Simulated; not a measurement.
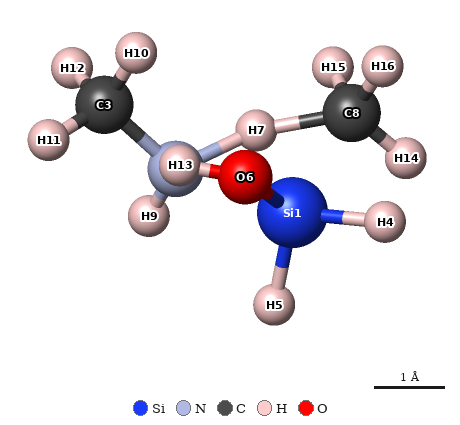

This is the input geometry for a constrained relaxation of C2H11NOSi. The picture is a ball-and-stick view, seen from a free direction.

The reaction that was planned forms Si1–C8, N2–H7 and breaks Si1–N2, H7–C8 (atoms numbered from 1 in input order).

All numbers below come from RKS PBE0-D4/def2-SVP.

Input
```yaml
crystal:
  periodic: [false, false, false]
  atoms:
    - {symbol: Si, position_ang: [-0.818000, -0.236300, 1.084500]}
    - {symbol: N, position_ang: [-0.017900, -0.642100, -0.844000]}
    - {symbol: C, position_ang: [-0.094600, 0.245700, -1.983400]}
    - {symbol: H, position_ang: [-1.025500, 0.190600, 2.481200]}
    - {symbol: H, position_ang: [-1.232800, -1.636200, 1.071600]}
    - {symbol: O, position_ang: [-1.759900, 0.956800, 0.515300]}
    - {symbol: H, position_ang: [0.920100, -0.350500, 0.067800]}
    - {symbol: C, position_ang: [1.321500, 0.069800, 1.339900]}
    - {symbol: H, position_ang: [-0.020500, -1.609000, -1.145300]}
    - {symbol: H, position_ang: [-0.034000, 1.276000, -1.631400]}
    - {symbol: H, position_ang: [-1.030500, 0.124300, -2.544100]}
    - {symbol: H, position_ang: [0.734400, 0.080800, -2.681700]}
    - {symbol: H, position_ang: [-1.944400, 1.018800, -0.418400]}
    - {symbol: H, position_ang: [1.451000, -0.599700, 2.182600]}
    - {symbol: H, position_ang: [2.276700, 0.022100, 0.796500]}
    - {symbol: H, position_ang: [1.274300, 1.088800, 1.708900]}
basis:
  gaussian: {orbitals: def2-SVP}
hamiltonian: {xc: pbe0, dispersion: d4}
relax: {f_tol: 0.08, max_steps: 120, escape_saddle: false, constraints: [{distance: [0, 7]}, {distance: [1, 6]}, {distance: [0, 1]}, {distance: [6, 7]}]}
```

What does the optimiser find from here?

Answer. The largest move after the best rigid fit is that of H13, 0.18 Å. By element the largest moves are H 0.18 Å, O 0.14 Å, C 0.05 Å, N 0.03 Å, Si 0.01 Å. Some distances before and after: Si1–H7 2.017 → 1.940 Å, Si1–O6 1.623 → 1.672 Å, Si1–H5 1.460 → 1.500 Å, Si1–H4 1.475 → 1.506 Å. Bond angles that change, for instance: N2–H7–C8 152.3° → 157.4°, Si1–O6–H13 120.2° → 115.5°, H4–Si1–O6 92.2° → 95.4°. The optimiser took 5 steps.

Final geometry:

```xyz
16

Si   -0.8153   -0.2272    1.0745
N    -0.0176   -0.6172   -0.8583
C    -0.0681    0.2888   -1.9802
H    -0.9711    0.2220    2.5035
H    -1.1106   -1.6955    1.1488
O    -1.8642    0.9092    0.4381
H     0.8661   -0.3671    0.1178
C     1.3210    0.0676    1.3668
H    -0.0911   -1.5969   -1.1272
H     0.1105    1.3204   -1.6338
H    -1.0541    0.2843   -2.4874
H     0.6926    0.0688   -2.7512
H    -1.9916    0.8678   -0.5141
H     1.4236   -0.5538    2.2704
H     2.2440   -0.1013    0.7752
H     1.3256    1.1297    1.6572
```

After the run, drawn alike:

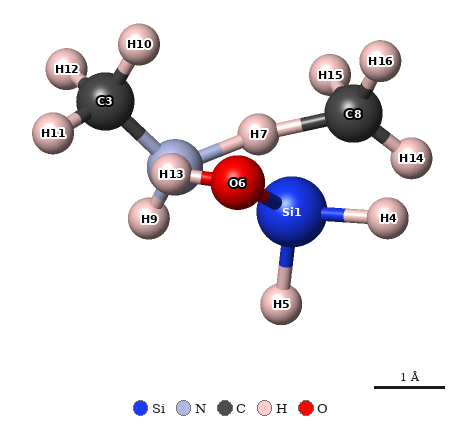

Timing: the PBE0-D4/def2-SVP run behind this (16 atoms in its input) took 17 s (wall time) on 8 threads (processor not recorded). The program was a development build.
